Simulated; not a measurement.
**The cluster CdF₂+ (doublet): reading failed and doubtful runs**

Aim: try 2 inputs for the cluster CdF₂+ (doublet) as typed, read how each ends, and find what has to change.

Program: an electronic-structure code, Gaussian basis. Level of theory: the settings change from run to run. These are calculated values, not measurements.

1 further run of the same task is left out (set aside as unsound or not needed). Runs told in other sessions of the task aren't counted.

## 1. The molecule

An earlier PBE-D4 in a triple-zeta def2 set relaxation fixed the geometry. Cd takes a core potential in def2 sets; no spin-orbit term is included.

3 atoms, charge 1, spin multiplicity 2.

Atoms are counted from 1 here; the program's logs count them from 0.

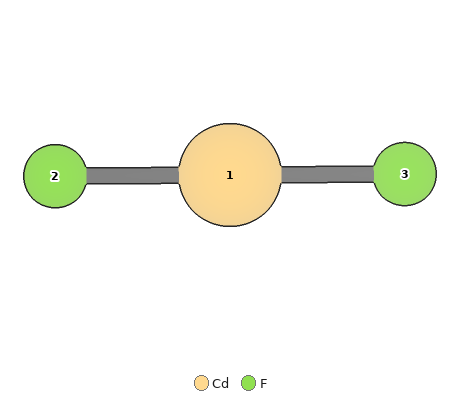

The structure; cadmium orange, fluorine green; atoms are numbered from 1 in the order of the file.

## 2. Attempt 1

in.yaml reads:

```yaml
crystal:
  periodic: [false, false, false]
  atoms:
    - {symbol: Cd, position_ang: [0.000794, -0.000226, -0.000230]}
    - {symbol: F, position_ang: [0.221205, 1.737309, -0.943843]}
    - {symbol: F, position_ang: [-0.222000, -1.737083, 0.944073]}
basis:
  gaussian: {orbitals: "6-311G**"}
total_charge: 1
magnetization: {spin_polarized: true, initial_magnetization: 1}
hamiltonian: {xc: {name: PBE-QIDH}}
scf: {lower_state_search: light}
```

Command:

```console
dft run in.yaml --threads 4 --pin off --events-out ev --progress --plain --max-ram 3916MiB
```

The program printed:

```text
Error: <dir> can't be read: No such file or directory (os error 2)
```

Wall time 0.05 s (4 threads of Arm Neoverse V2, shared host).

Diagnosis: The run ended at the input check. Its message: «<dir> can't be read: No such file or directory (os error 2)» No basis of that name is known. Fix: choose a basis that the program's library holds for every element.

## 3. Attempt 2

in.yaml reads:

```yaml
crystal:
  periodic: [false, false, false]
  atoms:
    - {symbol: Cd, position_ang: [0.085418, -0.026632, -0.005565]}
    - {symbol: F, position_ang: [0.194113, 1.835572, -0.960917]}
    - {symbol: F, position_ang: [-0.250944, -1.764680, 0.946449]}
basis:
  gaussian: {orbitals: def2-SVPD}
total_charge: 1
magnetization: {spin_polarized: true, initial_magnetization: 1}
hamiltonian: {xc: {name: PBE1PBE}}
output: {forces: true}
```

Launched as before.

The program printed:

```text
Error: YAML parse error: error: line 11 column 19: hamiltonian.xc: no functional is named "PBE1PBE"; the names, which are not case-sensitive, are SVWN5, SPW92, PBE, PBE0, PBEsol, revPBE, revPBE0, RPBE, rPW86-PBE, HSE06, wPBEh, LC-wPBE, HISS, HF, BLYP, B3LYP, B3LYP5, BHLYP, CAM-B3LYP, r2SCAN, r2SCANh, r2SCAN0, r2SCAN50, B97, wB97, wB97X, wB97X-V, B97M-V, wB97M-V, B2PLYP, B2GP-PLYP, PBE0-DH, PBE-QIDH
  --> <input>:11:19
   |
 9 | total_charge: 1
10 | magnetization: {spin_polarized: true, initial_magnetization: 1}
11 | hamiltonian: {xc: {name: PBE1PBE}}
   |                   ^ hamiltonian.xc: no functional is named "PBE1PBE"; the names, which are not case-sensitive, are SVWN5, SPW92, PBE, PBE0, PBEsol, revPBE, revPBE0, RPBE, rPW86-PBE, HSE06, wPBEh, LC-wPBE, HISS, HF, BLYP, B3LYP, B3LYP5, BHLYP, CAM-B3LYP, r2SCAN, r2SCANh, r2SCAN0, r2SCAN50, B97, wB97, wB97X, wB97X-V, B97M-V, wB97M-V, B2PLYP, B2GP-PLYP, PBE0-DH, PBE-QIDH
12 | output: {forces: true}
   |
```

Run time: 0.05 s. Hardware: 4 threads of Arm Neoverse V2, shared host.

Diagnosis: The program refused the input. The method's name isn't one that the program takes here. Its coordinates are also moved off the relaxed structure (shortest distance 2.01 Å, against 1.99 Å), and have to be restored too. Fix: name a functional that the program knows.

## 4. Summary

| attempt | level | ended | cause | time |
| --- | --- | --- | --- | --- |
| 1 | PBE-QIDH/6-311G** | refused | no basis of that name is known | 0.05 s |
| 2 | PBE1PBE/def2-SVPD | refused | the method's name isn't one that the program takes here | 0.05 s |

**Reading.** 2 refused. A refusal costs next to no computing time.
